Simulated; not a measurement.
# ZnSe: how the settings move a single-point run

How sensitive is a single-point run of ZnSe to its settings? A reference run comes first, then six runs with altered input. The cell is built on a prototype (CsCl type) and needn't be the phase found in nature.

Method: reference: DFT, r2SCAN, plane waves, PAW.

8 further runs of the same task are left out: 1 for a known fault of the program, 7 that didn't finish.

## 1. The system as given

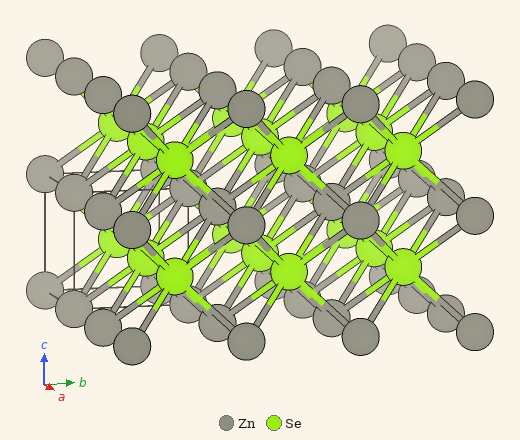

The starting structure, seen slightly off an axis (zinc grey, selenium green). 3×3×2 cells are drawn. Atoms on the faces are drawn again on the opposite ones.

As a file:

```cif
data_structure
_symmetry_space_group_name_H-M 'P 1'
_symmetry_Int_Tables_number 1
_cell_length_a 3.3252
_cell_length_b 3.3252
_cell_length_c 3.3252
_cell_angle_alpha 90.000
_cell_angle_beta 90.000
_cell_angle_gamma 90.000
_cell_volume 36.77
loop_
_atom_site_label
_atom_site_type_symbol
_atom_site_fract_x
_atom_site_fract_y
_atom_site_fract_z
_atom_site_occupancy
Zn1 Zn 0.00000 0.00000 0.00000 1
Se1 Se 0.50000 0.50000 0.50000 1
```

## 2. Reference

File input.yaml:

```yaml
crystal:
  lattice:
    - [3.3251530459, 0.0, 0.0]
    - [0.0, 3.3251530459, 0.0]
    - [0.0, 0.0, 3.3251530459]
  atoms:
    - { symbol: Zn, position: [0.0, 0.0, 0.0] }
    - { symbol: Se, position: [0.5, 0.5, 0.5] }
kpoints:
  mp_grid: { grid: [6, 6, 6] }
hamiltonian:
  xc: r2scan
scf:
  occupations: { method: fermi_dirac, width: 0.02 }
  n_extra_bands: 4
output:
  forces: true
  stress: true
  eigenvalues: true
```

Run with:

```sh
$ dft run input.yaml --threads 4 --pin off --max-ram 3686MiB --backend cpu --events-out ev --progress --plain --runs-dir out
```

The log of the run, cut to the lines that bear on the results:

```text
Warning: RAYON_NUM_THREADS=4 ignored (pool sized by the plan → 4); use --threads N
scf.n_extra_bands = 4 over 14 filled bands (N_el = 28.0): the run solves 18 bands
[...]
Pseudopotentials: kind: paw
Pseudopotential: Zn, paw, valence charge 12, recommended cutoff 500 eV (meta_gga), Zn.paw
Pseudopotential: Se, paw, valence charge 16, recommended cutoff 500 eV (meta_gga), Se.paw
Functional definition: r2SCAN
[...]
Crystal: 2 atoms, lattice volume = 36.765 Å³
Basis set: ecut = 500 eV, 925 PW (Γ), exchange–correlation on 100×100×100 points (64 copies of the dense FFT grid, shifted against one another)
Bands: 18, of which v1, the nominal top of the filled ones, is band 14 counted from 1 (13 counted from 0)
Symmetry: 48 space group operations
Space group: Pm-3m (ITA 221), of the structure as read, at distance tolerance 3.3e-5 Å
k-points: 20 of 216
[...]
SCF iter   1: F=—  HF=-8803.525779 eV  |F-HF|=—  |Δ(HF+E_count)|=         —  Δρ=1.67e-2  dr2=5.43e-2  dr2_τ=1.85e-3  ethr=1.77e-3  ⟨swp⟩=5.8  Hψ=1771  notcnv=0
[...]
SCF iter   8: F=-8803.528152 eV  HF=-8803.528152 eV  |F-HF|=4.55e-8  |Δ(HF+E_count)|=   3.43e-8  Δρ=1.05e-5  dr2=7.39e-8  dr2_τ=6.37e-10  ethr=3.57e-10  ⟨swp⟩=3.0  Hψ=1326  notcnv=0
[...]
SCF converged after 8 iterations
Free energy (F): -8803.528152 eV
[...]
E sigma→0 (E₀):  -8803.526305 eV
Entropy (-TS):   -0.003693 eV (-1.847 meV/atom)
Fermi energy:    10.278532 eV
[...]
--- Forces (eV/Å), atoms counted from 1 ---
  atom   1  Zn    -0.00000000     0.00000000     0.00000000
  atom   2  Se     0.00000000     0.00000000     0.00000000
[...]
--- Stress (GPa, compression-positive) ---
       -0.361748       0.000000       0.000000
        0.000000      -0.361748       0.000000
        0.000000       0.000000      -0.361748
  P = ⅓ Tr σ = -0.3617 GPa (-3.617 kbar)
--- Band table (eV; the first three rows and the last of 20) ---
  k-point 0: bands = ["-38.2631", "-38.2631", "-38.2607", "-38.2607", "-38.2607", "-4.8512", "2.9121", "2.9121", "3.1937", "3.1937", "3.1937", "9.0358", "9.0358", "9.0358", "9.5992", "16.6437", "16.6437", "22.3168"]
[...]
```

Wall time 2.4 s (4 threads of an x86-64 CPU, shared host); peak memory 0.41 GiB.

## 3. Changing settings: ecutwfc 250

Changes to input.yaml since step 2:

```diff
@@ -19 +19,3 @@
   eigenvalues: true
+basis:
+  ecutwfc: 250
```

Run with:

```sh
$ dft run input.yaml --threads 4 --pin off --max-ram 3686MiB --backend cpu --events-out ev --progress --plain --runs-dir out
```

The log of the run, cut to the lines that bear on the results:

```text
Warning: basis.ecutwfc = 250 eV is below the records' recommended 500 eV, and the density's cutoff is lower with it unless basis.ecutrho_ratio is high enough to keep the records' density cutoff: compare with a run at a higher cutoff
Warning: RAYON_NUM_THREADS=4 ignored (pool sized by the plan → 4); use --threads N
scf.n_extra_bands = 4 over 14 filled bands (N_el = 28.0): the run solves 18 bands
[...]
Pseudopotentials: kind: paw
Pseudopotential: Zn, paw, valence charge 12, recommended cutoff 500 eV (meta_gga), Zn.paw
Pseudopotential: Se, paw, valence charge 16, recommended cutoff 500 eV (meta_gga), Se.paw
Functional definition: r2SCAN
[...]
Crystal: 2 atoms, lattice volume = 36.765 Å³
Basis set: ecut = 250 eV, 341 PW (Γ), exchange–correlation on 72×72×72 points (64 copies of the dense FFT grid, shifted against one another)
Bands: 18, of which v1, the nominal top of the filled ones, is band 14 counted from 1 (13 counted from 0)
Symmetry: 48 space group operations
[...]
k-points: 20 of 216
[...]
SCF iter   1: F=—  HF=-8802.099476 eV  |F-HF|=—  |Δ(HF+E_count)|=         —  Δρ=7.52e-3  dr2=2.26e-2  dr2_τ=9.78e-3  ethr=1.77e-3  ⟨swp⟩=4.9  Hψ=1554  notcnv=0
[...]
SCF iter   8: F=-8802.028747 eV  HF=-8802.028747 eV  |F-HF|=5.99e-8  |Δ(HF+E_count)|=   8.48e-7  Δρ=1.10e-5  dr2=8.35e-8  dr2_τ=4.05e-10  ethr=3.57e-10  ⟨swp⟩=3.0  Hψ=1253  notcnv=0
[...]
SCF converged after 8 iterations
Free energy (F): -8802.028747 eV
[...]
E sigma→0 (E₀):  -8802.027148 eV
Entropy (-TS):   -0.003198 eV (-1.599 meV/atom)
Fermi energy:    10.250248 eV
[...]
--- Forces (eV/Å), atoms counted from 1 ---
  atom   1  Zn    -0.00000000     0.00000000     0.00000000
  atom   2  Se     0.00000000    -0.00000000     0.00000000
[...]
--- Stress (GPa, compression-positive) ---
        1.359174       0.000000       0.000000
        0.000000       1.359174       0.000000
       -0.000000       0.000000       1.359174
  P = ⅓ Tr σ = 1.3592 GPa (13.592 kbar)
--- Band table (eV; the first three rows and the last of 20) ---
  k-point 0: bands = ["-39.1608", "-39.1608", "-39.1407", "-39.1407", "-39.1407", "-4.8959", "2.0444", "2.0444", "2.3342", "2.3342", "2.3342", "8.9946", "8.9946", "8.9946", "9.5680", "16.6888", "16.6888", "22.3009"]
[...]
```

It took 1.6 s on 4 threads of an x86-64 CPU, shared host; peak memory 0.34 GiB.

Changing the cutoff moves the energy by +749.7 meV/atom, and the pressure goes from -0.4 to 1.4 GPa. The lower cutoff gives the higher energy: the smaller basis describes the state less well. The log warns that the cutoff is under what these potentials recommend, so the shift is basis error. Cost: 1.6 s against 2.4 s.

## 4. Variant: occupations.method cold, occupations.width 0.001

Changes to input.yaml since step 2:

```diff
@@ -13,3 +13,3 @@
 scf:
-  occupations: { method: fermi_dirac, width: 0.02 }
+  occupations: { method: cold, width: 0.001 }
   n_extra_bands: 4
```

Run with:

```sh
$ dft run input.yaml --threads 4 --pin off --max-ram 3686MiB --backend cpu --events-out ev --progress --plain --runs-dir out
```

The log of the run, cut to the lines that bear on the results:

```text
Warning: RAYON_NUM_THREADS=4 ignored (pool sized by the plan → 4); use --threads N
scf.n_extra_bands = 4 over 14 filled bands (N_el = 28.0): the run solves 18 bands
[...]
Pseudopotentials: kind: paw
Pseudopotential: Zn, paw, valence charge 12, recommended cutoff 500 eV (meta_gga), Zn.paw
Pseudopotential: Se, paw, valence charge 16, recommended cutoff 500 eV (meta_gga), Se.paw
Functional definition: r2SCAN
[...]
Crystal: 2 atoms, lattice volume = 36.765 Å³
Basis set: ecut = 500 eV, 925 PW (Γ), exchange–correlation on 100×100×100 points (64 copies of the dense FFT grid, shifted against one another)
Bands: 18, of which v1, the nominal top of the filled ones, is band 14 counted from 1 (13 counted from 0)
Symmetry: 48 space group operations
Space group: Pm-3m (ITA 221), of the structure as read, at distance tolerance 3.3e-5 Å
k-points: 20 of 216
[...]
SCF converged after 26 iterations
Stability not checked: this state was not tested for a lower state beside it, because cold or Methfessel-Paxton smearing, or corrected tetrahedra, fill the levels in a way that the test cannot read (fill_not_monotonic; see scf.lower_state_search)
Free energy (F): -8803.524473 eV
[...]
E sigma→0 (E₀):  -8803.524468 eV
Entropy (-TS):   -0.000013 eV (-0.007 meV/atom)
Fermi energy:    10.244128 eV
[...]
--- Forces (eV/Å), atoms counted from 1 ---
  atom   1  Zn    -0.00000000    -0.00000000     0.00000000
  atom   2  Se     0.00000000     0.00000000    -0.00000000
[...]
--- Stress (GPa, compression-positive) ---
       -0.358252       0.000000       0.000000
       -0.000000      -0.358252       0.000000
        0.000000       0.000000      -0.358252
  P = ⅓ Tr σ = -0.3583 GPa (-3.583 kbar)
--- Band table (eV; the first three rows and the last of 20) ---
  k-point 0: bands = ["-38.2612", "-38.2612", "-38.2588", "-38.2588", "-38.2588", "-4.8504", "2.9111", "2.9111", "3.1927", "3.1927", "3.1927", "9.0364", "9.0364", "9.0364", "9.5992", "16.6439", "16.6439", "22.3168"]
[...]
```

Wall time 4.3 s (4 threads of an x86-64 CPU, shared host); peak memory 0.41 GiB.

Changing the smearing moves the energy by +0.9 meV/atom (σ→0 values). Cost: 26 SCF cycles against 8, 4.3 s against 2.4 s.

## 5. Changing settings: dispersion rvv10

Changes to input.yaml since step 2:

```diff
@@ -12,2 +12,3 @@
   xc: r2scan
+  dispersion: rvv10
 scf:
```

Run with:

```sh
$ dft run input.yaml --threads 4 --pin off --max-ram 3686MiB --backend cpu --events-out ev --progress --plain --runs-dir out
```

The log of the run, cut to the lines that bear on the results:

```text
Warning: RAYON_NUM_THREADS=4 ignored (pool sized by the plan → 4); use --threads N
scf.n_extra_bands = 4 over 14 filled bands (N_el = 28.0): the run solves 18 bands
[...]
Pseudopotentials: kind: paw
Pseudopotential: Zn, paw, valence charge 12, recommended cutoff 500 eV (meta_gga), Zn.paw
Pseudopotential: Se, paw, valence charge 16, recommended cutoff 500 eV (meta_gga), Se.paw
Functional definition: r2SCAN+rVV10
[...]
Crystal: 2 atoms, lattice volume = 36.765 Å³
Basis set: ecut = 500 eV, 925 PW (Γ), exchange–correlation on 120×120×120 points (64 copies of the dense FFT grid, shifted against one another)
Bands: 18, of which v1, the nominal top of the filled ones, is band 14 counted from 1 (13 counted from 0)
Symmetry: 48 space group operations
Space group: Pm-3m (ITA 221), of the structure as read, at distance tolerance 3.3e-5 Å
k-points: 20 of 216
[...]
rVV10 density: all electrons in the spheres
[...]
SCF iter   8: F=-8801.155844 eV  HF=-8801.155844 eV  |F-HF|=1.95e-8  |Δ(HF+E_count)|=  8.88e-10  Δρ=7.05e-6  dr2=3.21e-8  dr2_τ=3.46e-10  ethr=3.57e-10  ⟨swp⟩=3.0  Hψ=1255  notcnv=0
[...]
SCF converged after 8 iterations
Free energy (F): -8801.155844 eV
[...]
E sigma→0 (E₀):  -8801.154010 eV
Entropy (-TS):   -0.003670 eV (-1.835 meV/atom)
Fermi energy:    10.257763 eV
[...]
--- Forces (eV/Å), atoms counted from 1 ---
  atom   1  Zn    -0.00000000    -0.00000000     0.00000000
  atom   2  Se     0.00000000     0.00000000    -0.00000000
[...]
--- Stress (GPa, compression-positive) ---
       -1.537107       0.000000       0.000000
        0.000000      -1.537107       0.000000
        0.000000       0.000000      -1.537107
  P = ⅓ Tr σ = -1.5371 GPa (-15.371 kbar)
--- Band table (eV; the first three rows and the last of 20) ---
  k-point 0: bands = ["-38.2774", "-38.2774", "-38.2750", "-38.2750", "-38.2750", "-4.8745", "2.9283", "2.9283", "3.2123", "3.2123", "3.2123", "9.0156", "9.0156", "9.0156", "9.5737", "16.6049", "16.6049", "22.2931"]
[...]
```

Run time: 4.6 s. Hardware: 4 threads of an x86-64 CPU, shared host; peak memory 0.47 GiB.

Changing the dispersion term moves the energy by +1.19 eV/atom, and the pressure goes from -0.4 to -1.5 GPa. Cost: 4.6 s against 2.4 s.

## 6. Changing settings: mixing.ndim 30

Changes to input.yaml since step 2:

```diff
@@ -15,2 +15,4 @@
   n_extra_bands: 4
+  mixing: { ndim: 30 }
+  max_iter: 68
 output:
```

Run with:

```sh
$ dft run input.yaml --threads 4 --pin off --max-ram 3686MiB --backend cpu --events-out ev --progress --plain --runs-dir out
```

The log of the run, cut to the lines that bear on the results:

```text
Warning: RAYON_NUM_THREADS=4 ignored (pool sized by the plan → 4); use --threads N
scf.n_extra_bands = 4 over 14 filled bands (N_el = 28.0): the run solves 18 bands
[...]
Pseudopotentials: kind: paw
Pseudopotential: Zn, paw, valence charge 12, recommended cutoff 500 eV (meta_gga), Zn.paw
Pseudopotential: Se, paw, valence charge 16, recommended cutoff 500 eV (meta_gga), Se.paw
Functional definition: r2SCAN
[...]
Crystal: 2 atoms, lattice volume = 36.765 Å³
Basis set: ecut = 500 eV, 925 PW (Γ), exchange–correlation on 100×100×100 points (64 copies of the dense FFT grid, shifted against one another)
Bands: 18, of which v1, the nominal top of the filled ones, is band 14 counted from 1 (13 counted from 0)
Symmetry: 48 space group operations
Space group: Pm-3m (ITA 221), of the structure as read, at distance tolerance 3.3e-5 Å
k-points: 20 of 216
[...]
SCF iter   8: F=-8803.528152 eV  HF=-8803.528152 eV  |F-HF|=4.55e-8  |Δ(HF+E_count)|=   3.43e-8  Δρ=1.05e-5  dr2=7.39e-8  dr2_τ=6.37e-10  ethr=3.57e-10  ⟨swp⟩=3.0  Hψ=1326  notcnv=0
[...]
SCF converged after 8 iterations
Free energy (F): -8803.528152 eV
[...]
E sigma→0 (E₀):  -8803.526305 eV
Entropy (-TS):   -0.003693 eV (-1.847 meV/atom)
Fermi energy:    10.278532 eV
[...]
--- Forces (eV/Å), atoms counted from 1 ---
  atom   1  Zn    -0.00000000     0.00000000     0.00000000
  atom   2  Se     0.00000000     0.00000000     0.00000000
[...]
--- Stress (GPa, compression-positive) ---
       -0.361748       0.000000       0.000000
        0.000000      -0.361748       0.000000
        0.000000       0.000000      -0.361748
  P = ⅓ Tr σ = -0.3617 GPa (-3.617 kbar)
--- Band table (eV; the first three rows and the last of 20) ---
  k-point 0: bands = ["-38.2631", "-38.2631", "-38.2607", "-38.2607", "-38.2607", "-4.8512", "2.9121", "2.9121", "3.1937", "3.1937", "3.1937", "9.0358", "9.0358", "9.0358", "9.5992", "16.6437", "16.6437", "22.3168"]
[...]
```

Wall time 2.4 s (4 threads of an x86-64 CPU, shared host); peak memory 0.41 GiB.

Energy and cycle count are those of the reference, so the change (mixing) left the result and the number of cycles as they were.

## 7. Changed: ecutwfc 350

Changes to input.yaml since step 2:

```diff
@@ -19 +19,3 @@
   eigenvalues: true
+basis:
+  ecutwfc: 350
```

Run with:

```sh
$ dft run input.yaml --threads 4 --pin off --max-ram 3686MiB --backend cpu --events-out ev --progress --plain --runs-dir out
```

The log of the run, cut to the lines that bear on the results:

```text
Warning: basis.ecutwfc = 350 eV is below the records' recommended 500 eV, and the density's cutoff is lower with it unless basis.ecutrho_ratio is high enough to keep the records' density cutoff: compare with a run at a higher cutoff
Warning: RAYON_NUM_THREADS=4 ignored (pool sized by the plan → 4); use --threads N
scf.n_extra_bands = 4 over 14 filled bands (N_el = 28.0): the run solves 18 bands
[...]
Pseudopotentials: kind: paw
Pseudopotential: Zn, paw, valence charge 12, recommended cutoff 500 eV (meta_gga), Zn.paw
Pseudopotential: Se, paw, valence charge 16, recommended cutoff 500 eV (meta_gga), Se.paw
Functional definition: r2SCAN
[...]
Crystal: 2 atoms, lattice volume = 36.765 Å³
Basis set: ecut = 350 eV, 515 PW (Γ), exchange–correlation on 96×96×96 points (64 copies of the dense FFT grid, shifted against one another)
Bands: 18, of which v1, the nominal top of the filled ones, is band 14 counted from 1 (13 counted from 0)
Symmetry: 48 space group operations
[...]
k-points: 20 of 216
[...]
SCF iter   1: F=—  HF=-8803.515590 eV  |F-HF|=—  |Δ(HF+E_count)|=         —  Δρ=1.66e-2  dr2=5.45e-2  dr2_τ=1.98e-3  ethr=1.77e-3  ⟨swp⟩=5.7  Hψ=1667  notcnv=0
[...]
SCF iter   8: F=-8803.516656 eV  HF=-8803.516656 eV  |F-HF|=2.19e-8  |Δ(HF+E_count)|=   5.17e-9  Δρ=7.44e-6  dr2=3.71e-8  dr2_τ=3.22e-10  ethr=3.57e-10  ⟨swp⟩=2.6  Hψ=1225  notcnv=0
[...]
SCF converged after 8 iterations
Free energy (F): -8803.516656 eV
[...]
E sigma→0 (E₀):  -8803.514810 eV
Entropy (-TS):   -0.003693 eV (-1.847 meV/atom)
Fermi energy:    10.280191 eV
[...]
--- Forces (eV/Å), atoms counted from 1 ---
  atom   1  Zn    -0.00000000     0.00000000     0.00000000
  atom   2  Se     0.00000000    -0.00000000     0.00000000
[...]
--- Stress (GPa, compression-positive) ---
       -0.337263       0.000000       0.000000
        0.000000      -0.337263       0.000000
       -0.000000       0.000000      -0.337263
  P = ⅓ Tr σ = -0.3373 GPa (-3.373 kbar)
--- Band table (eV; the first three rows and the last of 20) ---
  k-point 0: bands = ["-38.2691", "-38.2691", "-38.2667", "-38.2667", "-38.2667", "-4.8502", "2.9186", "2.9186", "3.2006", "3.2006", "3.2006", "9.0373", "9.0373", "9.0373", "9.6004", "16.6559", "16.6559", "22.3221"]
[...]
```

Run time: 2 s. Hardware: 4 threads of an x86-64 CPU, shared host; peak memory 0.38 GiB.

Changing the cutoff moves the energy by +5.7 meV/atom. The lower cutoff gives the higher energy: the smaller basis describes the state less well. The log warns that the cutoff is under what these potentials recommend, so the shift is basis error.

## 8. Changing settings: occupations.method methfessel_paxton, occupations.width 0.001

Changes to input.yaml since step 2:

```diff
@@ -13,3 +13,3 @@
 scf:
-  occupations: { method: fermi_dirac, width: 0.02 }
+  occupations: { method: methfessel_paxton, width: 0.001 }
   n_extra_bands: 4
```

Run with:

```sh
$ dft run input.yaml --threads 4 --pin off --max-ram 3686MiB --backend cpu --events-out ev --progress --plain --runs-dir out
```

The log of the run, cut to the lines that bear on the results:

```text
Warning: RAYON_NUM_THREADS=4 ignored (pool sized by the plan → 4); use --threads N
scf.n_extra_bands = 4 over 14 filled bands (N_el = 28.0): the run solves 18 bands
[...]
Pseudopotentials: kind: paw
Pseudopotential: Zn, paw, valence charge 12, recommended cutoff 500 eV (meta_gga), Zn.paw
Pseudopotential: Se, paw, valence charge 16, recommended cutoff 500 eV (meta_gga), Se.paw
Functional definition: r2SCAN
[...]
Crystal: 2 atoms, lattice volume = 36.765 Å³
Basis set: ecut = 500 eV, 925 PW (Γ), exchange–correlation on 100×100×100 points (64 copies of the dense FFT grid, shifted against one another)
Bands: 18, of which v1, the nominal top of the filled ones, is band 14 counted from 1 (13 counted from 0)
Symmetry: 48 space group operations
Space group: Pm-3m (ITA 221), of the structure as read, at distance tolerance 3.3e-5 Å
k-points: 20 of 216
[...]
SCF converged after 68 iterations
Stability not checked: this state was not tested for a lower state beside it, because cold or Methfessel-Paxton smearing, or corrected tetrahedra, fill the levels in a way that the test cannot read (fill_not_monotonic; see scf.lower_state_search)
Free energy (F): -8803.524487 eV
[...]
E sigma→0 (E₀):  -8803.524480 eV
Entropy (-TS):   -0.000028 eV (-0.014 meV/atom)
Fermi energy:    10.243970 eV
[...]
--- Forces (eV/Å), atoms counted from 1 ---
  atom   1  Zn    -0.00000000     0.00000000     0.00000000
  atom   2  Se     0.00000000    -0.00000000     0.00000000
[...]
--- Stress (GPa, compression-positive) ---
       -0.359994       0.000000      -0.000000
        0.000000      -0.359994       0.000000
        0.000000       0.000000      -0.359994
  P = ⅓ Tr σ = -0.3600 GPa (-3.600 kbar)
--- Band table (eV; the first three rows and the last of 20) ---
  k-point 0: bands = ["-38.2612", "-38.2612", "-38.2588", "-38.2588", "-38.2588", "-4.8504", "2.9111", "2.9111", "3.1927", "3.1927", "3.1927", "9.0364", "9.0364", "9.0364", "9.5992", "16.6439", "16.6439", "22.3168"]
[...]
```

Wall time 7.6 s (4 threads of an x86-64 CPU, shared host); peak memory 0.41 GiB.

Changing the smearing moves the energy by +0.9 meV/atom (σ→0 values). Cost: 68 SCF cycles against 8, 7.6 s against 2.4 s.

## 9. Side by side

| run | ending | energy change | pressure (GPa) | gap (eV) | force (eV/Å) | cycles | time |
| --- | --- | --- | --- | --- | --- | --- | --- |
| reference | converged | 0 | -0.4 | 0.00 | 0.00 | 8 | 2.4 s |
| 1: ecutwfc 250 | converged | +749.7 meV/atom | 1.4 | 0.00 | 0.00 | 8 | 1.6 s |
| 2: occupations.method cold, occupations.width 0.001 | converged | +0.9 meV/atom (σ→0) | -0.4 | 0.00 | 0.00 | 26 | 4.3 s |
| 3: dispersion rvv10 | converged | +1.19 eV/atom (offset of the dispersion model) | -1.5 | 0.00 | 0.00 | 8 | 4.6 s |
| 4: mixing.ndim 30 | converged | 0.0 meV/atom | -0.4 | 0.00 | 0.00 | 8 | 2.4 s |
| 5: ecutwfc 350 | converged | +5.7 meV/atom | -0.3 | 0.00 | 0.00 | 8 | 2 s |
| 6: occupations.method methfessel_paxton, occupations.width 0.001 | converged | +0.9 meV/atom (σ→0) | -0.4 | 0.00 | 0.00 | 68 | 7.6 s |

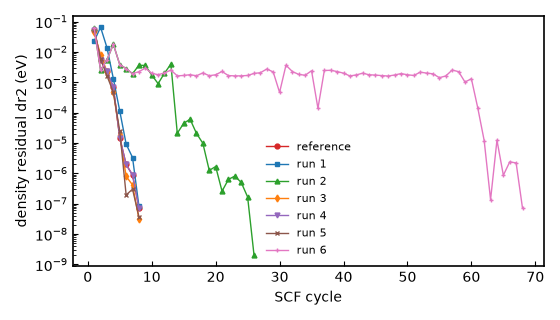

Residual by cycle in the longest SCF loop of each run; runs are numbered as in the table.

What this shows: Semilocal functionals close small gaps, so the missing gap need not be the real solid's. Runs 1 and 5 ran under the cutoff that the potentials recommend, as the log warns, so basis error is mixed into their values, and swamps them where the cutoff is far short. Of the variants the dearest is «occupations.method methfessel_paxton, occupations.width 0.001» (7.6 s), the cheapest «ecutwfc 250» (1.6 s), on a shared host.
